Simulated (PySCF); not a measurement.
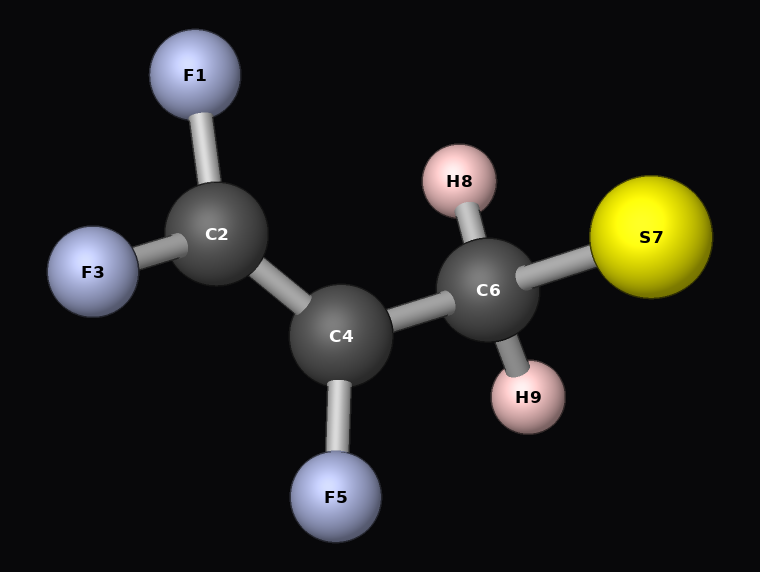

The questions are on isotropic NMR shieldings of the C atoms. Charge −1, singlet. Geometry: an end point of a reaction path computed with GFN2-xTB. Properties computed with GIAO PBE0/pcSseg-1 NMR shielding, non-relativistic, gas phase (PySCF 2.14.0).

List the isotropic NMR shieldings of the C atoms.

| atom | σ (ppm) |
| --- | --- |
| C2 | 22.9 |
| C4 | 36.0 |
| C6 | 153.9 |

Time and hardware: the PBE0/pcSseg-1 NMR shielding run behind this (9 atoms in its input) took 8.8 s on one thread of Arm Neoverse V1, with a peak memory of 0.71 GiB. The host was shared with other jobs, which can slow a run.
